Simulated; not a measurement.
# Run report: CH₄, molecular dynamics (part 1 of 2)

CH₄ (disordered cell, 40 atoms in the cell), computed with DFT r2SCAN, scalar-relativistic, plane waves, PAW, no spin polarisation.

It belongs to a series of runs on one base structure; here: dynamics from the start.

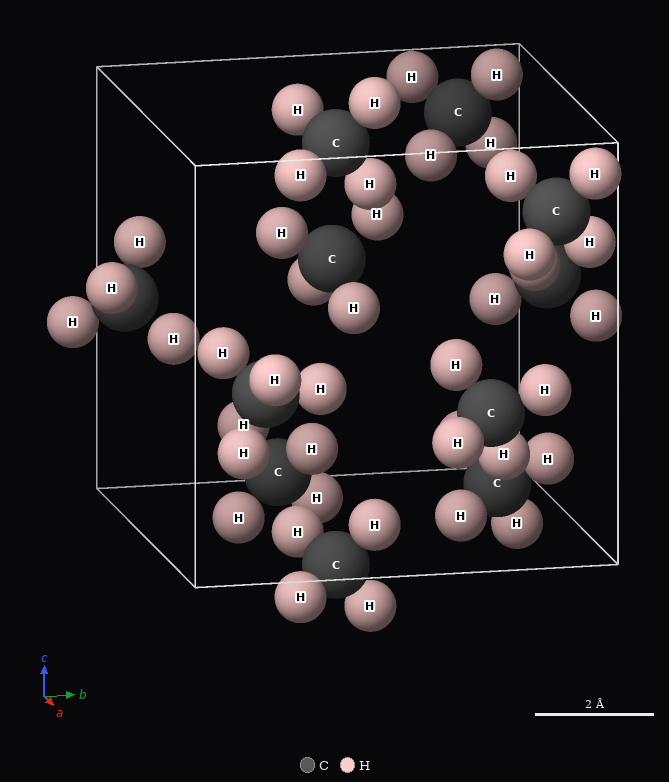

Fig. 1: The structure as given in the input (spheres-only view of the cell of the calculation, seen slightly off an axis).

## Input
```yaml
accuracy: low
crystal:
  lattice:
    - [7.387659, 0.0, 0.0]
    - [0.0, 7.387659, 0.0]
    - [0.0, 0.0, 7.387659]
  atoms:
    - { symbol: C, position: [0.4580947, 0.44929611, 0.62792552] }
    - { symbol: H, position: [0.33333603, 0.43486318, 0.55028477] }
    - { symbol: H, position: [0.57060417, 0.47529804, 0.53580075] }
    - { symbol: H, position: [0.48501244, 0.32479532, 0.70224331] }
    - { symbol: H, position: [0.44452433, 0.56040842, 0.72353556] }
    - { symbol: C, position: [0.48777463, 0.83406507, 0.08141547] }
    - { symbol: H, position: [0.56692081, 0.93565741, 0.15310483] }
    - { symbol: H, position: [0.38829649, 0.77557318, 0.17350279] }
    - { symbol: H, position: [0.57664402, 0.7272313, 0.0317605] }
    - { symbol: H, position: [0.41835452, 0.89684025, -0.0322746] }
    - { symbol: C, position: [0.36108861, -0.01865122, 0.53840914] }
    - { symbol: H, position: [0.3953825, 0.08934233, 0.44313038] }
    - { symbol: H, position: [0.48501108, -0.07758343, 0.59347254] }
    - { symbol: H, position: [0.28335659, -0.12295157, 0.46791342] }
    - { symbol: H, position: [0.28079151, 0.03601698, 0.64849949] }
    - { symbol: C, position: [0.88194012, 0.19409255, 0.42099796] }
    - { symbol: H, position: [0.78435626, 0.1165363, 0.49870785] }
    - { symbol: H, position: [0.88974032, 0.1399238, 0.28479819] }
    - { symbol: H, position: [1.01434248, 0.18565643, 0.4847254] }
    - { symbol: H, position: [0.83930608, 0.3338703, 0.41507251] }
    - { symbol: C, position: [0.92653, 0.71674016, 0.35743149] }
    - { symbol: H, position: [0.99510383, 0.8293168, 0.42184514] }
    - { symbol: H, position: [0.83132836, 0.6566926, 0.45233409] }
    - { symbol: H, position: [1.02538355, 0.6160161, 0.31557455] }
    - { symbol: H, position: [0.853099, 0.76474533, 0.23984921] }
    - { symbol: C, position: [0.99489762, 0.85559124, 0.84374732] }
    - { symbol: H, position: [1.08820773, 0.77023669, 0.7682358] }
    - { symbol: H, position: [1.06902049, 0.93041284, 0.94686106] }
    - { symbol: H, position: [0.89285983, 0.77162639, 0.90855187] }
    - { symbol: H, position: [0.92962004, 0.94958593, 0.75099754] }
    - { symbol: C, position: [0.77161594, 0.38561076, 0.97953812] }
    - { symbol: H, position: [0.83907557, 0.46179736, 1.08597245] }
    - { symbol: H, position: [0.6491697, 0.32388665, 1.03288768] }
    - { symbol: H, position: [0.86254391, 0.28078597, 0.92969743] }
    - { symbol: H, position: [0.73605244, 0.47555027, 0.86887448] }
    - { symbol: C, position: [0.24273087, 0.37145045, 0.07556236] }
    - { symbol: H, position: [0.35392324, 0.42686997, 0.1540269] }
    - { symbol: H, position: [0.14252446, 0.31376154, 0.1659144] }
    - { symbol: H, position: [0.29404165, 0.26685972, -0.01415731] }
    - { symbol: H, position: [0.18183427, 0.47830831, -0.00509676] }
basis:
  ecutwfc: 500.0
kpoints:
  mp_grid: { grid: [1, 1, 1] }
hamiltonian:
  xc: r2scan
scf:
  occupations: { method: fermi_dirac, width: 0.02 }
  lower_state_search: "off"
md:
  timestep: 0.5
  n_steps: 50
  ensemble: nvt_langevin
  temperature: 1000.0
  initial_velocities: maxwell_boltzmann
  seed: 174420
  friction: 0.02
```

Machine: 1 thread of Arm Neoverse V2, 24 GiB of memory available, shared host.

Launch command:
```bash
dft run input.yaml --threads 1 --pin off --max-ram 3072MiB --backend cpu --events-out ev --progress --plain --runs-dir out
```

## Output
```
Warning: md: disabling space-group detection — thermal motion breaks the input geometry's symmetry, so no spatial operation reduces the k-mesh or symmetrises the density; time reversal is kept, so that k and −k are solved as one point where they differ and the mesh holds both, and exact exchange and, on two spinor components, a DFT+U term hold to it where the run has them: on two components no moment then forms, and a state that bears one, which a typed moment (crystal.atoms[].spin; refused beside efield: under a hybrid functional) reaches, can lie lower, under hf by electronvolts; crystal.symmetry.detect: false (a key that needs symmetry detection or time reversal refuses this as the deck is read) with time_reversal: false beside it drops time reversal too
settings of this run that can trade accuracy for cost: accuracy: low. Do not mix this run's numbers with those of runs without the same settings; the input reference describes each key
Engine: dft, aarch64-unknown-linux-gnu
Pseudopotentials: kind: paw
Pseudopotential: C, paw, valence charge 4, recommended cutoff 500 eV (meta_gga), C.paw
Pseudopotential: H, paw, valence charge 1, recommended cutoff 500 eV (meta_gga), H.paw
Functional definition: r2SCAN
  parameter k0 = 0.174
  parameter k1 = 0.065
  parameter a1 = 4.9479
  exchange = r2scan_x(k0 = k0, k1 = k1, a1 = a1)
  correlation = r2scan_c
Crystal: 40 atoms, lattice volume = 403.200 Å³
Basis set: ecut = 500 eV, 10251 PW (Γ), exchange–correlation on 162×162×162 points (27 copies of the dense FFT grid, shifted against one another)
Bands: 72, of which v1, the nominal top of the filled ones, is band 32 counted from 1 (31 counted from 0)
Symmetry: 1 space group operations
k-points: 1
Non-local potential: C, projectors of the file, l = 0: 2, l = 1: 2, l = 2: 1
Non-local potential: H, projectors of the file, l = 0: 2, l = 1: 1
PAW form: soft (Blöchl's): semilocal exchange-correlation on the pseudo side does not see the compensation charge
PAW frozen core: C, regenerated for the run's functional (the file was generated under x = pbe(κ = 0.804, μ = 0.2195149727645171), c = pbe(β = 0.06672455060314922))
PAW one-centre angular grid: C, 302 points (default); XC on 239 of its mesh's 2573 points in the sphere
PAW one-centre angular grid: H, 302 points (default); XC on 160 Gauss nodes
Initial density: superposition of atomic densities (neutral atoms: chi_scale 0, normalization atom), corrected by the library's trained network
Initial wavefunctions: pseudopotential atomic-orbital guess
Functional: x = r2scan, c = r2scan; τ floored in thin density (d = 2e-4 eV/Å³)
SCF iter   1: F=-2533.580503 eV  HF=-2534.527649 eV  |F-HF|=9.47e-1  |Δ(HF+E_count)|=         —  Δρ=3.75e-3  dr2=3.34e-2  dr2_τ=2.09e0  ethr=1.77e-3  ⟨swp⟩=6.0  Hψ=357  notcnv=0  defer=22
preconditioner: auto → Resta (q_TF=auto, 2.008 Å⁻¹)  ε∞=1.9  [insulator: Δε(μ)=7.958 eV  Ē_g=15.850 eV  σ=0.020 eV  W_gap=1.00  n_scr=56 (ndim 8)  ℏωp=14.8 eV  f_vac=0.150  D(μ)=0.00/eV (n_scr^D=0)  ε∞_Penn≈1.9]
SCF iter   2: F=-2533.604434 eV  HF=-2533.607826 eV  |F-HF|=3.39e-3  |Δ(HF+E_count)|=   9.20e-1  Δρ=2.47e-3  dr2=1.37e-2  dr2_τ=4.10e-4  ethr=5.23e-5  ⟨swp⟩=3.0  Hψ=131  notcnv=0  defer=34
SCF iter   3: F=-2533.601985 eV  HF=-2533.609405 eV  |F-HF|=7.42e-3  |Δ(HF+E_count)|=   1.58e-3  Δρ=1.83e-3  dr2=1.16e-2  dr2_τ=9.93e-4  ethr=2.14e-5  ⟨swp⟩=3.0  Hψ=86  notcnv=0
automatic band count: iteration 3 solves 38 bands in place of 72: the levels show a gap, and the empty bands left out lie too high to hold charge; the band table lists the bands solved (type scf.n_extra_bands for more)
SCF iter   4: F=-2533.605573 eV  HF=-2533.606859 eV  |F-HF|=1.29e-3  |Δ(HF+E_count)|=   2.55e-3  Δρ=7.67e-4  dr2=2.23e-3  dr2_τ=5.84e-5  ethr=1.81e-5  ⟨swp⟩=3.0  Hψ=79  notcnv=0
SCF iter   5: F=-2533.606376 eV  HF=-2533.606531 eV  |F-HF|=1.55e-4  |Δ(HF+E_count)|=   3.28e-4  Δρ=2.66e-4  dr2=2.75e-4  dr2_τ=2.74e-5  ethr=3.49e-6  ⟨swp⟩=2.0  Hψ=80  notcnv=0
SCF iter   6: F=-2533.606497 eV  HF=-2533.606503 eV  |F-HF|=6.32e-6  |Δ(HF+E_count)|=   2.81e-5  Δρ=6.95e-5  dr2=2.02e-5  dr2_τ=4.60e-7  ethr=4.30e-7  ⟨swp⟩=2.0  Hψ=73  notcnv=0
SCF iter   7: F=-2533.606754 eV  HF=-2533.606754 eV  |F-HF|=4.68e-7  |Δ(HF+E_count)|=   2.51e-4  Δρ=2.28e-5  dr2=1.52e-6  dr2_τ=1.15e-7  ethr=3.16e-8  ⟨swp⟩=2.0  Hψ=70  notcnv=0
SCF iter   8: F=-2533.606754 eV  HF=-2533.606754 eV  |F-HF|=2.17e-8  |Δ(HF+E_count)|=   3.92e-8  Δρ=9.64e-6  dr2=1.73e-7  dr2_τ=7.25e-9  ethr=2.37e-9  ⟨swp⟩=2.0  Hψ=65  notcnv=0
SCF iter   9: F=-2533.606754 eV  HF=-2533.606754 eV  |F-HF|=4.09e-9  |Δ(HF+E_count)|=   1.06e-8  Δρ=7.31e-7  dr2=2.14e-9  dr2_τ=1.04e-10  ethr=6.25e-11  ⟨swp⟩=5.0  Hψ=145  notcnv=0
SCF 1 converged in 9 iterations: F = -2533.606754 eV  dr2 = 2.14e-9
  greatest PAW one-centre occupation: 0.673 electrons in one spin orbital (limit 2), on the C atom at site 15 (counted from 0), in its partial waves of l = 0
md step     0: t =     0.00 fs  T =   975.0 K  F+E_penalty+E_count = -2533.60675408 eV  E_kin = 5.041140 eV  (9 SCF iters)
Initial density: handed on by an earlier stage of this run
Initial wavefunctions: those handed on with the density
iter 1 solved again at ethr=9.89e-5 eV; its pass at ethr=3.10e-3 eV (dr2=6.33e-2 eV) is discarded
SCF iter   1: F=-2533.422994 eV  HF=-2533.455174 eV  |F-HF|=3.22e-2  |Δ(HF+E_count)|=         —  Δρ=5.46e-3  dr2=7.02e-2  dr2_τ=1.36e-2  ethr=9.89e-5  ⟨swp⟩=2.0  Hψ=236  notcnv=0
automatic band count: iteration 1 solves 37 bands in place of 72: the levels show a gap, and the empty bands left out lie too high to hold charge; the band table lists the bands solved (type scf.n_extra_bands for more)
preconditioner: auto → Resta (q_TF=auto, 2.008 Å⁻¹)  ε∞=2.4  [insulator: Δε(μ)=8.003 eV  Ē_g=12.704 eV  σ=0.020 eV  W_gap=1.00  n_scr=56 (ndim 8)  ℏωp=14.8 eV  f_vac=0.170  D(μ)=0.00/eV (n_scr^D=0)  ε∞_Penn≈2.4]
SCF iter   2: F=-2533.440490 eV  HF=-2533.440208 eV  |F-HF|=2.82e-4  |Δ(HF+E_count)|=   1.50e-2  Δρ=2.48e-3  dr2=1.00e-2  dr2_τ=1.14e-3  ethr=9.89e-5  ⟨swp⟩=4.0  Hψ=78  notcnv=0
SCF iter   3: F=-2533.441663 eV  HF=-2533.441482 eV  |F-HF|=1.81e-4  |Δ(HF+E_count)|=   1.27e-3  Δρ=5.81e-4  dr2=5.67e-4  dr2_τ=1.13e-4  ethr=1.56e-5  ⟨swp⟩=3.0  Hψ=78  notcnv=0
SCF iter   4: F=-2533.441689 eV  HF=-2533.441674 eV  |F-HF|=1.55e-5  |Δ(HF+E_count)|=   1.92e-4  Δρ=7.43e-5  dr2=2.40e-5  dr2_τ=1.26e-6  ethr=8.86e-7  ⟨swp⟩=3.0  Hψ=82  notcnv=0
SCF iter   5: F=-2533.441958 eV  HF=-2533.441957 eV  |F-HF|=1.46e-6  |Δ(HF+E_count)|=   2.83e-4  Δρ=1.80e-5  dr2=1.72e-6  dr2_τ=1.25e-7  ethr=3.74e-8  ⟨swp⟩=2.0  Hψ=61  notcnv=0
SCF iter   6: F=-2533.441959 eV  HF=-2533.441959 eV  |F-HF|=8.85e-9  |Δ(HF+E_count)|=   1.75e-6  Δρ=7.89e-6  dr2=2.93e-7  dr2_τ=3.36e-8  ethr=2.70e-9  ⟨swp⟩=2.0  Hψ=69  notcnv=0
SCF iter   7: F=-2533.441959 eV  HF=-2533.441959 eV  |F-HF|=5.53e-9  |Δ(HF+E_count)|=   1.08e-7  Δρ=1.48e-6  dr2=8.41e-9  dr2_τ=9.37e-10  ethr=6.25e-11  ⟨swp⟩=3.0  Hψ=174  notcnv=0
SCF 2 converged in 7 iterations: F = -2533.441959 eV  dr2 = 8.41e-9
  greatest PAW one-centre occupation: 0.676 electrons in one spin orbital (limit 2), on the C atom at site 15 (counted from 0), in its partial waves of l = 0
md step     1: t =     0.50 fs  T =   935.1 K  F+E_penalty+E_count = -2533.44195865 eV  E_kin = 4.835076 eV  (7 SCF iters)
[... from here on the SCF iterations and repeated set-up lines of each step are left out, up to the last step ...]
md step     2: t =     1.00 fs  T =   860.0 K  F+E_penalty+E_count = -2533.05007759 eV  E_kin = 4.446345 eV  (7 SCF iters)
md step     3: t =     1.50 fs  T =   773.9 K  F+E_penalty+E_count = -2532.54164478 eV  E_kin = 4.001237 eV  (7 SCF iters)
md step     4: t =     2.00 fs  T =   713.6 K  F+E_penalty+E_count = -2532.02991662 eV  E_kin = 3.689654 eV  (7 SCF iters)
md step     5: t =     2.50 fs  T =   651.4 K  F+E_penalty+E_count = -2531.60549914 eV  E_kin = 3.367773 eV  (5 SCF iters)
md step     6: t =     3.00 fs  T =   612.3 K  F+E_penalty+E_count = -2531.31507724 eV  E_kin = 3.165796 eV  (6 SCF iters)
md step     7: t =     3.50 fs  T =   582.3 K  F+E_penalty+E_count = -2531.17139778 eV  E_kin = 3.010526 eV  (6 SCF iters)
md step     8: t =     4.00 fs  T =   572.1 K  F+E_penalty+E_count = -2531.13589683 eV  E_kin = 2.958134 eV  (5 SCF iters)
md step     9: t =     4.50 fs  T =   591.6 K  F+E_penalty+E_count = -2531.14381984 eV  E_kin = 3.058835 eV  (5 SCF iters)
md step    10: t =     5.00 fs  T =   614.9 K  F+E_penalty+E_count = -2531.16285696 eV  E_kin = 3.179465 eV  (7 SCF iters)
md step    11: t =     5.50 fs  T =   639.5 K  F+E_penalty+E_count = -2531.17105867 eV  E_kin = 3.306413 eV  (5 SCF iters)
md step    12: t =     6.00 fs  T =   643.2 K  F+E_penalty+E_count = -2531.16339886 eV  E_kin = 3.325526 eV  (5 SCF iters)
md step    13: t =     6.50 fs  T =   669.3 K  F+E_penalty+E_count = -2531.16126675 eV  E_kin = 3.460736 eV  (6 SCF iters)
md step    14: t =     7.00 fs  T =   678.7 K  F+E_penalty+E_count = -2531.18540805 eV  E_kin = 3.509377 eV  (5 SCF iters)
md step    15: t =     7.50 fs  T =   702.1 K  F+E_penalty+E_count = -2531.25392648 eV  E_kin = 3.629949 eV  (5 SCF iters)
md step    16: t =     8.00 fs  T =   730.2 K  F+E_penalty+E_count = -2531.34981939 eV  E_kin = 3.775218 eV  (5 SCF iters)
md step    17: t =     8.50 fs  T =   786.7 K  F+E_penalty+E_count = -2531.46461976 eV  E_kin = 4.067707 eV  (5 SCF iters)
md step    18: t =     9.00 fs  T =   839.5 K  F+E_penalty+E_count = -2531.62864816 eV  E_kin = 4.340433 eV  (5 SCF iters)
md step    19: t =     9.50 fs  T =   900.6 K  F+E_penalty+E_count = -2531.85936155 eV  E_kin = 4.656386 eV  (5 SCF iters)
md step    20: t =    10.00 fs  T =   932.6 K  F+E_penalty+E_count = -2532.12280539 eV  E_kin = 4.821795 eV  (7 SCF iters)
md step    21: t =    10.50 fs  T =   984.0 K  F+E_penalty+E_count = -2532.32673949 eV  E_kin = 5.087740 eV  (6 SCF iters)
md step    22: t =    11.00 fs  T =   980.9 K  F+E_penalty+E_count = -2532.38657472 eV  E_kin = 5.071708 eV  (5 SCF iters)
md step    23: t =    11.50 fs  T =   985.5 K  F+E_penalty+E_count = -2532.27512112 eV  E_kin = 5.095587 eV  (6 SCF iters)
md step    24: t =    12.00 fs  T =   990.8 K  F+E_penalty+E_count = -2532.03271452 eV  E_kin = 5.122807 eV  (5 SCF iters)
md step    25: t =    12.50 fs  T =   909.8 K  F+E_penalty+E_count = -2531.72692326 eV  E_kin = 4.704217 eV  (6 SCF iters)
md step    26: t =    13.00 fs  T =   829.7 K  F+E_penalty+E_count = -2531.41278744 eV  E_kin = 4.289968 eV  (5 SCF iters)
md step    27: t =    13.50 fs  T =   798.3 K  F+E_penalty+E_count = -2531.14517613 eV  E_kin = 4.127558 eV  (5 SCF iters)
md step    28: t =    14.00 fs  T =   764.3 K  F+E_penalty+E_count = -2530.97312584 eV  E_kin = 3.951673 eV  (6 SCF iters)
md step    29: t =    14.50 fs  T =   792.1 K  F+E_penalty+E_count = -2530.90119798 eV  E_kin = 4.095301 eV  (5 SCF iters)
md step    30: t =    15.00 fs  T =   772.8 K  F+E_penalty+E_count = -2530.88892984 eV  E_kin = 3.995675 eV  (7 SCF iters)
md step    31: t =    15.50 fs  T =   733.6 K  F+E_penalty+E_count = -2530.86427042 eV  E_kin = 3.793231 eV  (5 SCF iters)
md step    32: t =    16.00 fs  T =   722.4 K  F+E_penalty+E_count = -2530.80877123 eV  E_kin = 3.735101 eV  (6 SCF iters)
md step    33: t =    16.50 fs  T =   730.6 K  F+E_penalty+E_count = -2530.71982085 eV  E_kin = 3.777384 eV  (6 SCF iters)
```

The r2SCAN dynamics run behind this (40 atoms in its input) took 11 min of wall time on one thread of Arm Neoverse V2. The machine was shared, so the time is rough. The program was a development build.
